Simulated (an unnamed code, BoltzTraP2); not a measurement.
# Strain and the band edges of KLiI2 (invented, CuAu-ordered zincblende type)

Aim: how do the band edges of KLiI2 (invented, CuAu-ordered zincblende type) move and split under small strains? The cell was relaxed beforehand at this level; its volume lies 2.6 % under that of the starting entry.

Program: the unnamed code. Level of theory: DFT PBEsol, scalar-relativistic, plane waves, PAW. Results are calculated unless marked as measured.

## Step 1: The structure

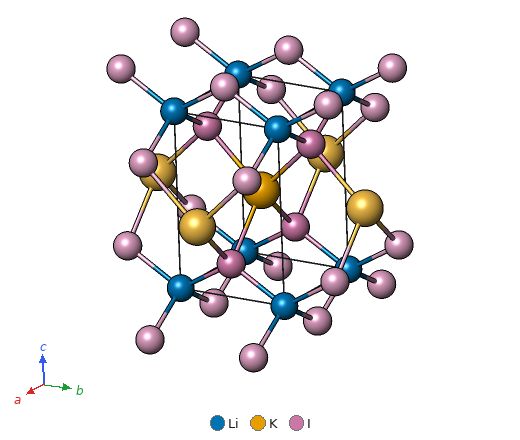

The starting structure, seen slightly off an axis (lithium blue, potassium orange, iodine pink). Some periodic images of atoms are drawn too.

## Step 2: Tight relaxation

The runs that follow take small differences, which need a base closer to rest than an ordinary relaxation gives.

The input, input.yaml:

```yaml
crystal:
  lattice:
    - [4.8406521057, 0.0, 0.0]
    - [0.0, 4.8406521057, 0.0]
    - [0.0, 0.0, 7.4545418419]
  atoms:
    - { symbol: Li, position: [0.0, 0.0, 0.0] }
    - { symbol: K, position: [0.5, 0.5, 0.5] }
    - { symbol: I, position: [0.0, 0.5, 0.1884710348] }
    - { symbol: I, position: [0.5, 0.0, 0.8115289652] }
kpoints:
  mp_grid: { grid: [6, 6, 4] }
hamiltonian:
  xc: pbesol
scf:
  occupations: { method: fixed }
output:
  forces: true
  stress: true
  eigenvalues: true
relax:
  adjacent_minimum: "off"
  f_tol: 0.001
  max_steps: 60
  cell: { stress_tol: 0.01 }
```

Launch:

```
dft run input.yaml --threads 2 --pin off --max-ram 5120MiB --backend cpu --events-out ev --progress --plain --runs-dir out
```

Numbers of over 12 decimals in the logs are rounded to 6 here.

The log of the run:

```text
Engine: dft, aarch64-unknown-linux-gnu
Pseudopotentials: kind: paw
Pseudopotential: Li, paw, valence charge 3, recommended cutoff 420 eV (normal), Li.paw
Pseudopotential: K, paw, valence charge 9, recommended cutoff 420 eV (normal), K.paw
Pseudopotential: I, paw, valence charge 17, recommended cutoff 420 eV (normal), I.paw
Functional definition: PBEsol
  exchange = pbesol_x
[...]
F+E_penalty+E_count = -16588.61537455 eV   max|allowed force component| = 4.637e-4 eV/Å   (the final SCF, on the basis selected at the relaxed cell)
  cell:  # Å, volume = 174.6389 Å³
    - [4.840630, 0.0, 0]
    - [0.0, 4.840630, 0.0]
    - [0, 0.0, 7.453104]
  atoms:
    - { symbol: Li, position: [0, 0.0, 0] }
    - { symbol: K, position: [0.5, 0.5, 0.500000] }
    - { symbol: I, position: [0, 0.5, 0.188384] }
    - { symbol: I, position: [0.5, 0.0, 0.811616] }
[key lines of the parts left out:]
SCF converged after 8 iterations
Free energy (F): -16588.615375 eV
Fermi energy:    1.198972 eV
P = ⅓ Tr σ = -0.0004 GPa (-0.004 kbar)
```

Wall time 24 s (2 threads of Arm Neoverse V2, shared host); peak memory 0.45 GiB.

Little changed from the start: no atom moved by 0.005 Å and no cell edge by 0.1 %.

This step gave:

| Quantity | Value |
| --- | --- |
| free energy | -16588.6154 eV |
| pressure | -3.73e-4 GPa |
| energy per atom | -4147.1538 eV |
| volume per atom | 43.66 Å³ |
| VBM k | 0, 0, -0.5 |
| CBM k | 0, 0, 0 |
| gap on the ground-state mesh | 3.696 eV |
| direct gap on the ground-state mesh | 3.722 eV |

## Step 3: Effective masses

The curvature is taken from levels at small steps around each extremum, in 13 directions and at two step lengths.

The input, input.yaml:

```yaml
crystal:
  lattice:
    - [4.8406302193, 0.0, 0.0]
    - [0.0, 4.8406302193, 0.0]
    - [0.0, 0.0, 7.4531039878]
  atoms:
    - { symbol: Li, position: [0.0, 0.0, 0.0] }
    - { symbol: K, position: [0.5, 0.5, 0.5] }
    - { symbol: I, position: [0.0, 0.5, 0.1883839449] }
    - { symbol: I, position: [0.5, 0.0, 0.8116160551] }
kpoints:
  mp_grid: { grid: [6, 6, 4] }
hamiltonian:
  xc: pbesol
scf:
  occupations: { method: gaussian, width: 0.01 }
  n_extra_bands: 10
output:
  eigenvalues: true
  eigenstates:
    kpoints:
      - [0.0, 0.0, 0.0]
      - [0.006163282, 0.0, 0.0]
      - [0.0, 0.006163282, 0.0]
      - [0.0, 0.0, 0.009489587]
      - [0.004358098, 0.004358098, 0.0]
      - [0.004358098, -0.004358098, 0.0]
      - [0.004358098, 0.0, 0.006710151]
      - [0.004358098, 0.0, -0.006710151]
      [... 98 more points cut here ...]
checkpoint:
  read: start.run
  write: ck
  compress: false
  write_wavefunctions: false
  write_every: 100000
```

The log of the run:

```text
Warning: checkpoint.read: basis.xc_grid differs: saved 2, current 1 (points along each axis for each point of the dense box; where the key is left out runs that use forces, runs that use the stress, dielectric runs by a finite field, finite-displacement phonons, runs of phonons.displacement_patterns under a GGA or a meta-GGA, phonons by method: dfpt, dielectric runs by the response, runs on support functions, runs on [...]
[...]
--- Band table (eV; the first three rows and the last of 30) ---
  k-point 0: bands = [... 19 lower, 0.4356, 0.9564, 1.1723, 1.1723, 4.8950, 5.7923, 7.1896, 8.3532, ... 6 higher]
  k-point 1: bands = [... 19 lower, 0.4249, 0.7724, 1.1858, 1.1858, 5.3057, 5.9790, 7.2837, 7.7968, ... 6 higher]
  k-point 2: bands = [... 19 lower, 0.4146, 0.5360, 1.1990, 1.1990, 5.9528, 6.2880, 6.7831, 7.8755, ... 6 higher]
  k-point 29: bands = [... 19 lower, 0.2333, 0.4937, 0.4937, 0.7126, 6.6316, 6.6316, 7.1241, 8.6502, ... 6 higher]
[key lines of the parts left out:]
SCF converged after 3 iterations
Free energy (F): -16588.615420 eV
Fermi energy:    3.047002 eV
```

It took 32 s on 2 threads; peak memory 0.56 GiB.

This step gave:

```
energy per atom                     : -4147.1539 eV
gap                                 : 3.696 eV
direct gap on the ground-state mesh : 3.723 eV
least direct gap at the extrema     : 3.723 eV
```

Principal masses from central differences at 0.008 and 0.03 1/Å; none where several bands meet, where no mass tensor could be fitted or where the gap at the point is too small for a parabola. Band extrema:

| band | point | k1 | k2 | k3 | valleys in the zone | degeneracy | E - E_VBM (eV) | direct gap there (eV) | m1 (m_e) | m2 (m_e) | m3 (m_e) | DOS mass of one valley (m_e) | conductivity mass (m_e) | non-parabolicity (1/eV) |
| --- | --- | --- | --- | --- | --- | --- | --- | --- | --- | --- | --- | --- | --- | --- |
| conduction | Γ | 0 | 0 | 0 | 1 | 1 | 3.696 | 3.723 | 0.374 | 0.4 | 0.4 | 0.391 | 0.391 | - |
| valence | Z | 0 | 0 | -0.5 | 1 | 2 | 0 | 4.754 | - | - | - | - | - | - |

The refined gap is 3.696 eV, within a few meV of the value on the ground-state mesh. Spin–orbit coupling is left out, and with these heavy atoms it can move the edges and change the masses.

## Step 4: Strained cell: uniform, +0.5 %

Uniform scaling of the cell gives the volume potentials and the stiffness against it.

The cell differs from the one that the last finished run ended in (a 4.841 → 4.865 Å, b 4.841 → 4.865 Å, c 7.453 → 7.490 Å).

The input, input.yaml:

```yaml
crystal:
  lattice:
    - [4.8648333703, 0.0, 0.0]
    - [0.0, 4.8648333703, 0.0]
    - [0.0, 0.0, 7.4903695077]
  atoms:
    - { symbol: Li, position: [0.0, 0.0, 0.0] }
    - { symbol: K, position: [0.5, 0.5, 0.5] }
    - { symbol: I, position: [0.0, 0.5, 0.1883839449] }
    - { symbol: I, position: [0.5, 0.0, 0.8116160551] }
kpoints:
  mp_grid: { grid: [4, 4, 4] }
hamiltonian:
  xc: pbesol
scf:
  occupations: { method: gaussian, width: 0.01 }
  n_extra_bands: 8
output:
  forces: true
  stress: true
  eigenvalues: true
  eigenstates: { kpoints: [[0.0, 0.0, 0.0], [0.0, 0.0, 0.5]] }
  write_potential: true
  volumetric_format: npy
relax:
  adjacent_minimum: "off"
  f_tol: 0.002
  max_steps: 30
```

The log of the run:

```text
[...]
k-point 17: bands = [... 19 lower, 0.1528, 0.4068, 0.4068, 0.6215, 6.5331, 6.5331, 7.0215, 8.5097, ... 4 higher]
--- Relaxed structure (2 steps of the walk, 2 accepted, 0 SCFs on fresh bases) ---
  F+E_penalty+E_count = -16588.61325386 eV   max|allowed force component| = 6.086e-4 eV/Å
  atoms:
    - { symbol: Li, position: [0, 0.0, 0.0] }
    - { symbol: K, position: [0.5, 0.5, 0.5] }
    - { symbol: I, position: [0, 0.5, 0.188634] }
    - { symbol: I, position: [0.5, 0.0, 0.811366] }
[key lines of the parts left out:]
SCF converged after 4 iterations
Free energy (F): -16588.613254 eV
Fermi energy:    2.934930 eV
P = ⅓ Tr σ = -0.1625 GPa (-1.625 kbar)
```

It took 8.9 s on 2 threads; peak memory 0.43 GiB.

No atom moved by 0.005 Å in the relaxation.

A gap read on the k-mesh alone can miss the band edges.

From the run's Fermi level; bands 1 to 23 are filled. Levels at the listed points:

| k1 | k2 | k3 | band 21 (eV) | band 22 (eV) | band 23 (eV) | band 24 (eV) | band 25 (eV) | band 26 (eV) |
| --- | --- | --- | --- | --- | --- | --- | --- | --- |
| 0 | 0 | 0 | -2.078 | -1.865 | -1.865 | 1.841 | 2.769 | 4.156 |
| 0 | 0 | 0.5 | -2.488 | -1.841 | -1.841 | 2.894 | 3.221 | 3.756 |

The pressure is -0.16 GPa.

## Step 5: Strained cell: uniform, -0.5 %

The opposite sign, so that central differences cancel the even orders.

The cell differs from the one that the last finished run ended in (a 4.865 → 4.816 Å, b 4.865 → 4.816 Å, c 7.490 → 7.416 Å).

input.yaml: that of step 4 with these lines changed.

```diff
@@ -2,5 +2,5 @@
   lattice:
-    - [4.8648333703, 0.0, 0.0]
-    - [0.0, 4.8648333703, 0.0]
-    - [0.0, 0.0, 7.4903695077]
+    - [4.8164270682, 0.0, 0.0]
+    - [0.0, 4.8164270682, 0.0]
+    - [0.0, 0.0, 7.4158384679]
   atoms:
```

The log of the run:

```text
[...]
Crystal: 4 atoms, lattice volume = 172.032 Å³
Basis set: ecut = 420 eV, 3333 PW (Γ), exchange–correlation on 72×72×100 points (8 copies of the dense FFT grid, shifted against one another)
Bands: 31, of which v1, the nominal top of the filled ones, is band 23 counted from 1 (22 counted from 0)
Symmetry: 8 space group operations
[...]
k-point 17: bands = [... 19 lower, 0.3168, 0.5836, 0.5836, 0.8073, 6.7320, 6.7320, 7.2290, 8.7934, ... 4 higher]
--- Relaxed structure (2 steps of the walk, 2 accepted, 0 SCFs on fresh bases) ---
  F+E_penalty+E_count = -16588.61311946 eV   max|allowed force component| = 1.283e-6 eV/Å
  atoms:
    - { symbol: Li, position: [0, 0.0, 0] }
    - { symbol: K, position: [0.500000, 0.500000, 0.5] }
    - { symbol: I, position: [0, 0.500000, 0.188105] }
    - { symbol: I, position: [0.500000, 0.0, 0.811895] }
[key lines of the parts left out:]
SCF converged after 4 iterations
Free energy (F): -16588.613119 eV
Fermi energy:    3.162356 eV
P = ⅓ Tr σ = 0.1799 GPa (1.799 kbar)
```

The job ended after 9.7 s (2 threads; peak memory 0.42 GiB).

Hardly anything moved in the relaxation; the energy changed by under 0.2 meV an atom.

From the run's Fermi level; bands 1 to 23 are filled. Levels at the listed points:

```csv
k1,k2,k3,band 21 (eV),band 22 (eV),band 23 (eV),band 24 (eV),band 25 (eV),band 26 (eV)
0,0,0,-2.103,-1.884,-1.884,1.855,2.72,4.129
0,0,0.5,-2.535,-1.855,-1.855,2.917,3.261,3.715
```

The pressure is 0.18 GPa.

## Step 6: Strained cell: along x, +0.5 %

A stretch along x gives the potentials and stresses for that axis.

The cell differs from the one that the last finished run ended in (a 4.816 → 4.865 Å, b 4.816 → 4.841 Å, c 7.416 → 7.453 Å).

input.yaml: that of step 5 with these lines changed.

```diff
@@ -2,5 +2,5 @@
   lattice:
-    - [4.8164270682, 0.0, 0.0]
-    - [0.0, 4.8164270682, 0.0]
-    - [0.0, 0.0, 7.4158384679]
+    - [4.8648333703, 0.0, 0.0]
+    - [0.0, 4.8406302193, 0.0]
+    - [0.0, 0.0, 7.4531039878]
   atoms:
```

The log of the run:

```text
[...]
Crystal: 4 atoms, lattice volume = 175.512 Å³
Basis set: ecut = 420 eV, 3433 PW (Γ), exchange–correlation on 72×72×100 points (8 copies of the dense FFT grid, shifted against one another)
Bands: 31, of which v1, the nominal top of the filled ones, is band 23 counted from 1 (22 counted from 0)
Symmetry: 4 space group operations
[...]
k-point 26: bands = [... 19 lower, 0.2092, 0.4614, 0.4687, 0.6850, 6.6013, 6.6043, 7.0947, 8.6089, ... 4 higher]
--- Relaxed structure (4 steps of the walk, 4 accepted, 0 SCFs on fresh bases) ---
  F+E_penalty+E_count = -16588.61442938 eV   max|allowed force component| = 1.346e-4 eV/Å
  atoms:
    - { symbol: Li, position: [0.0, 0.0, -0.000428604] }
    - { symbol: K, position: [0.5, 0.5, 0.499575] }
    - { symbol: I, position: [0.0, 0.5, 0.188740] }
    - { symbol: I, position: [0.5, 0.0, 0.812113] }
[key lines of the parts left out:]
SCF converged after 4 iterations
Free energy (F): -16588.614429 eV
Fermi energy:    3.013558 eV
P = ⅓ Tr σ = -0.0504 GPa (-0.504 kbar)
```

Wall time 26 s (2 threads); peak memory 0.45 GiB.

No atom moved by 0.005 Å in the relaxation.

From the run's Fermi level; bands 1 to 23 are filled. Levels at the listed points:

```
k1  k2   k3  band 21 (eV)  band 22 (eV)  band 23 (eV)  band 24 (eV)  band 25 (eV)  band 26 (eV)
 0   0    0         -2.09        -1.885        -1.868         1.842         2.749          4.14
 0   0  0.5        -2.507        -1.859        -1.842         2.902         3.232         3.745
```

## Step 7: Strained cell: along x, -0.5 %

The opposite sign, so that central differences cancel the even orders.

The cell differs from the one that the last finished run ended in (a 4.865 → 4.816 Å).

input.yaml: that of step 6 with these lines changed.

```diff
@@ -2,3 +2,3 @@
   lattice:
-    - [4.8648333703, 0.0, 0.0]
+    - [4.8164270682, 0.0, 0.0]
     - [0.0, 4.8406302193, 0.0]
```

The log of the run:

```text
[...]
Crystal: 4 atoms, lattice volume = 173.766 Å³
Basis set: ecut = 420 eV, 3365 PW (Γ), exchange–correlation on 72×72×100 points (8 copies of the dense FFT grid, shifted against one another)
Bands: 31, of which v1, the nominal top of the filled ones, is band 23 counted from 1 (22 counted from 0)
Symmetry: 4 space group operations
[...]
k-point 26: bands = [... 19 lower, 0.2590, 0.5200, 0.5273, 0.7417, 6.6592, 6.6618, 7.1540, 8.6900, ... 4 higher]
--- Relaxed structure (4 steps of the walk, 4 accepted, 0 SCFs on fresh bases) ---
  F+E_penalty+E_count = -16588.61435062 eV   max|allowed force component| = 1.413e-4 eV/Å
  atoms:
    - { symbol: Li, position: [0.0, 0.0, 0.000443219] }
    - { symbol: K, position: [0.5, 0.5, 0.500423] }
    - { symbol: I, position: [0.0, 0.5, 0.188007] }
    - { symbol: I, position: [0.5, 0.0, 0.811126] }
[key lines of the parts left out:]
SCF converged after 4 iterations
Free energy (F): -16588.614351 eV
Fermi energy:    3.090079 eV
P = ⅓ Tr σ = 0.0564 GPa (0.564 kbar)
```

The job ended after 26 s (2 threads; peak memory 0.45 GiB).

No atom moved by 0.005 Å in the relaxation.

From the run's Fermi level; bands 1 to 23 are filled. Levels at the listed points:

```
k1  k2   k3  band 21 (eV)  band 22 (eV)  band 23 (eV)  band 24 (eV)  band 25 (eV)  band 26 (eV)
 0   0    0          -2.1         -1.89        -1.872         1.844         2.733         4.137
 0   0  0.5        -2.523        -1.862        -1.844           2.9         3.241         3.719
```

(Part 1 of 2 ends here.)

[Launcher and loader lines and one remark on files are left out of these logs.]

[Logs are printed without paths, hosts, clocks, repeated set-up lines and the standing remarks that a program may print on its own settings, such as how far it seeks lower states.]

[Hosts, paths, dates, database ids (printed as entryN), source tags and the programs' standing remarks are cut or masked in the printed files.]
